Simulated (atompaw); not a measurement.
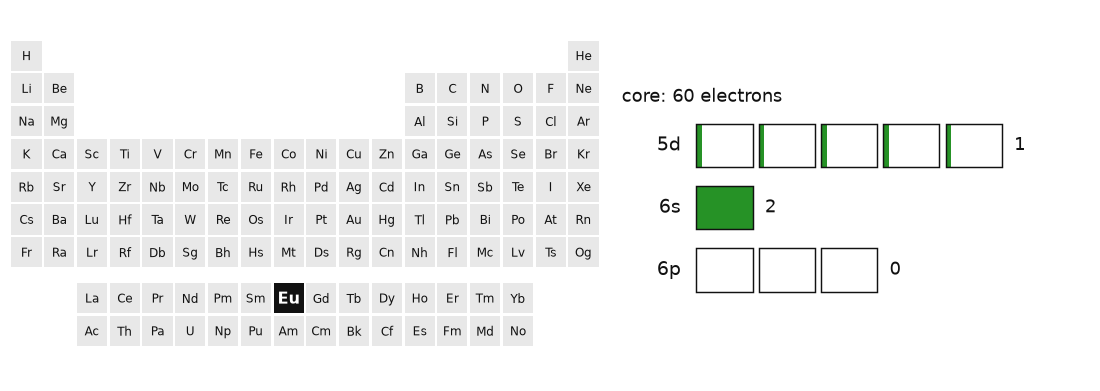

Left, the place of europium in the periodic table; right, the valence shells of the reference configuration: a box for each of the 2l + 1 orbitals, shaded by the share of the shell that is filled, with the electron count at the right.

# Pseudopotential generation, with input and output: Eu

System: europium (Eu, Z = 63), core [Xe] 4f6, reference valence 5d1 6s2 6p0, valence charge 3.
Method: PAW (atompaw) potential, LDA (PW92), scalar-relativistic, made with atompaw 4.2.0.5.

**Input**
```
Eu 63
LDA-PW scalarrelativistic loggrid 2001 logderivrange -2 5 176
6 6 5 4 0 0
6 1 0
5 2 1
4 3 6
0 0 0
c
c
c
c
c
v
c
c
c
c
v
c
c
v
c
3
3.00 2.40 2.76 1.60
y
1.9
n
y
1.45
n
y
1.55
n
y
0.4
n
custom polynom gramschmidtortho besselshape
4 0 troulliermartins
3.00
3.00
3.00
3.00
3.00
0.80
3.00
```

The lines that ask for output files, and the closing END, are left off the end of the input.

Launched with:
```bash
atompaw < Eu.input > Eu.log
```

**Log**
```
 Completed calculations for Eu (AE)

 Exchange-correlation type: LDA, Perdew-Wang correlation

 Radial integration grid is logarithmic
 r0 =   1.0731559E-04 h =   6.7608823E-03   n =      2001 rmax =   8.0000000E+01

 Scalar relativistic calculation

 AEatom converged in  36 iterations
   nz     =  63.00
   delta  =       4.291587637663E-17

 All Electron Orbital energies:
  n  l      occupancy      energy
  1  0      2.0000000E+00 -3.5522896E+03
  2  0      2.0000000E+00 -5.8383183E+02
  3  0      2.0000000E+00 -1.2888396E+02
  4  0      2.0000000E+00 -2.5963663E+01
  5  0      2.0000000E+00 -3.5540169E+00
  6  0      2.0000000E+00 -3.0887109E-01
  2  1      6.0000000E+00 -5.2044564E+02
  3  1      6.0000000E+00 -1.0915874E+02
  4  1      6.0000000E+00 -1.9460387E+01
  5  1      6.0000000E+00 -1.9647285E+00
  6  1      0.0000000E+00 -1.0247612E-01
  3  2      1.0000000E+01 -8.2725658E+01
  4  2      1.0000000E+01 -1.0396263E+01
  5  2      1.0000000E+00 -2.0521221E-01
  4  3      6.0000000E+00 -6.3007932E-01

 Total energy
   Total                    :   -21673.10933164582457

 ---
 Completed calculations for Eu (SC)

 Exchange-correlation type: LDA, Perdew-Wang correlation

 Radial integration grid is logarithmic
 r0 =   1.0731559E-04 h =   6.7608823E-03   n =      2001 rmax =   8.0000000E+01

 Scalar relativistic calculation

 SCatom converged in   1 iterations
   nz     =  63.00
   delta  =       9.586186035224E-17

 Valence Electron Orbital energies:
  n  l      occupancy      energy
   6  0      2.0000000E+00 -3.0887109E-01
   6  1      0.0000000E+00 -1.0247612E-01
   5  2      1.0000000E+00 -2.0521221E-01

 Total energy
   Total                    :   -21673.10933164760354
   Valence                  :     -469.62578112933119

 PAW parameters:
       lmax =            3
         rc =    3.0130849334651644
        irc =         1516
   rc_shape =    2.4105294941607056
    rc_vloc =    2.7782767216802191
    rc_core =    1.6066820602885630
   Vloc: Norm-conserving Troullier-Martins with l= 4;e=   0.0000E+00
   Projector type: polynomial pseudization + Gram-Schmidt ortho.
   Bessel compensation charge shape zeroed at   2.4105E+00

 Number of basis functions     7
 No.   n  nodes  l      Energy         Cp coeff         Occ
  1    6    5    0   -0.3088711E+00  0.1000000E+01  0.2000000E+01
  2  999    6    0    0.1900000E+01  0.4650093E+00  0.0000000E+00
  3    6    4    1   -0.1024761E+00  0.1000000E+01  0.0000000E+00
  4  999    5    1    0.1450000E+01  0.7147610E+00  0.0000000E+00
  5    5    2    2   -0.2052122E+00  0.1000000E+01  0.1000000E+01
  6  999    3    2    0.1550000E+01  0.1027644E+01  0.0000000E+00
  7  999    1    3    0.4000000E+00  0.1000000E+01  0.0000000E+00

 Eigenvalues of overlap operator (in the basis of projectors):
    1        5.99205542E-03
    2        2.50466259E+00
    3        1.85457167E+01
    4        2.65647336E+01
    5        3.29196675E+01
    6        4.65617424E+02
    7        1.69323849E+07

 Orbital leakage outside PAW augmentation regions
   orb  is_core?  %out_of_sphere
   1 0    T           0.00
   2 0    T          -0.00
   3 0    T          -0.00
   4 0    T           0.00
   5 0    T           0.33
   6 0    F          75.54
   2 1    T           0.00
   3 1    T           0.00
   4 1    T           0.00
   5 1    T           1.98
   6 1    F          93.07
   3 2    T           0.00
   4 2    T           0.00
   5 2    F          36.09
   4 3    T           0.50

 Summary of PAW energies
   Total valence energy     :   -469.62578196452165
   Smooth energy            :     -4.15267873782640
   One center               :   -465.47310322669523
   Smooth kinetic           :      1.73392924427822
   Vloc energy              :     -0.03265105690694
   Smooth exch-corr         :    -17.05993563896072
   One-center xc            :   -451.42781454727572
```

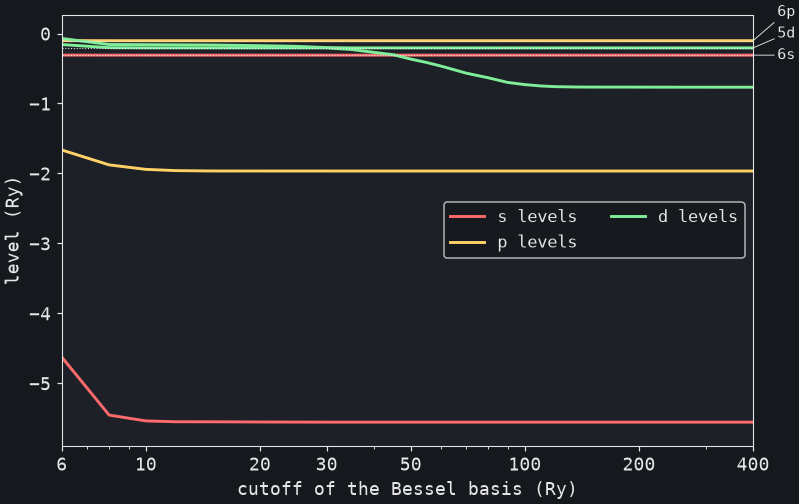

The pseudo-atom Hamiltonian at the reference potential is diagonalised in spherical Bessel functions (20 bohr box) up to the cutoff. Curves: the lowest levels of each channel that holds a bound state. Dotted lines: the all-electron valence levels.

- Ghost states: below the valence levels: s at -75.6 eV, p at -26.7 eV, d at -10.4 eV. A ghost is a state of the pseudo-atom that lies below a valence level of its channel, or is bound in a channel without one, and matches no all-electron valence level; bound levels above the valence ones can be real empty states. The p ghost lies close to the 5p core level of the all-electron atom (-1.96 Ry), so the potential binds a state that should have stayed in the core. In Ry: s -5.56, p -1.97, d -0.77.
- All-electron valence levels: 6s: -0.31 Ry; 6p: -0.10 Ry; 5d: -0.21 Ry.
- Onset of the ghost: the lowest s curve lies clearly below the lowest valence level of its channel already at the lowest cutoff, 6 Ry, and ends at -5.56 Ry.

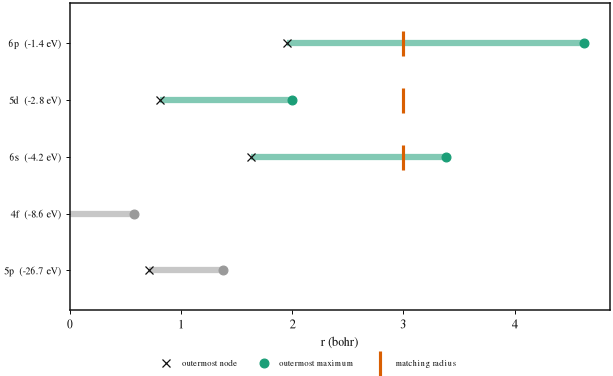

Outer shells of the all-electron reference atom: each bar runs from the outermost node (or the nucleus) to the outermost maximum of u(r); the tick is the radius chosen for the pseudo-wave. Shells without a tick have no pseudo-wave of their own. Levels, nodes and maxima are from ld1.x, scalar-relativistic.

- Radii against the shells: 6s: 3.00 bohr, between node and maximum; 5d: 3.00 bohr, outside the maximum; 6p: 3.00 bohr, between node and maximum.

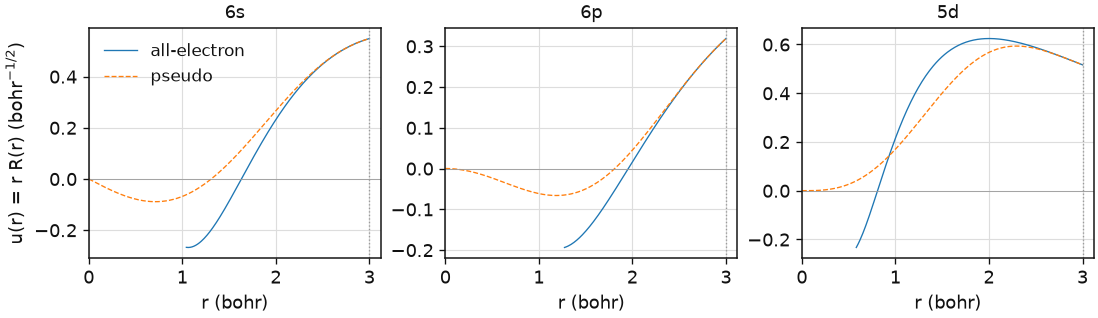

Partial waves u(r) = r R(r), all-electron (solid) and pseudo (dashed). Dotted lines mark the matching radii. The innermost oscillations of some all-electron curves aren't drawn. Pseudo-waves: 6s has a node at about 1.3 bohr; 6p has a node at about 1.8 bohr; 5d has no node. The node in 6s and 6p is a flaw: the lowest valence state of a channel should be nodeless.

**Key numbers**

- outcome: generated, with a ghost state
- cutoffs needed: 8 Ry and 10 Ry (the cutoffs, on a coarse ladder, from which the occupation-weighted sum of valence levels, in a spherical-Bessel basis at the reference potential, stays within 10 and 1 mRy of its value at 400 Ry); ghost states and empty shells don't enter this sum
- ghost test: ghost states below the valence levels: s at -75.6 eV, p at -26.7 eV, d at -10.4 eV (spherical-Bessel basis up to 400 Ry, 20 bohr box)
- lowest eigenvalue of the overlap operator S in a Bessel basis (separate test): 0.15 (s channel)
- overlap eigenvalues printed by atompaw (projector basis): 0.00599, 2.5, 18.5, 26.6, 32.9, 466, 1.69e+07
- share of each valence orbital outside the PAW sphere: 6s 76 %, 6p 93 %, 5d 36 %
- range over which the phases arctan(r u′/u) at the test radius agree within 0.05 rad (a looser test near the poles than one of phase shifts): s: up to about 4.4 Ry; d: between about -0.6 and 2.4 Ry; f: between about -0.4 and 0.8 Ry; p: not judged, the stored energies step over a narrow level
- valence energy, all-electron and PAW: −469.6258 and −469.6258 Ry
- hardware: 1 CPU thread, shared host
- wall time: 22 s

**Remarks**

The potential has a bound ghost state, so it can't be used as it stands. The largest overlap eigenvalue is huge, which shows projectors of very large norm; these can arise where the partial waves of a channel are much alike inside the sphere. The scattering phases part by more than π/2 and stay apart in f from about 3.7 Ry: a level there is either far displaced or one that only the pseudo-atom has. The open f shell is frozen into the core, so the potential fits one valence alone and carries no f magnetism.
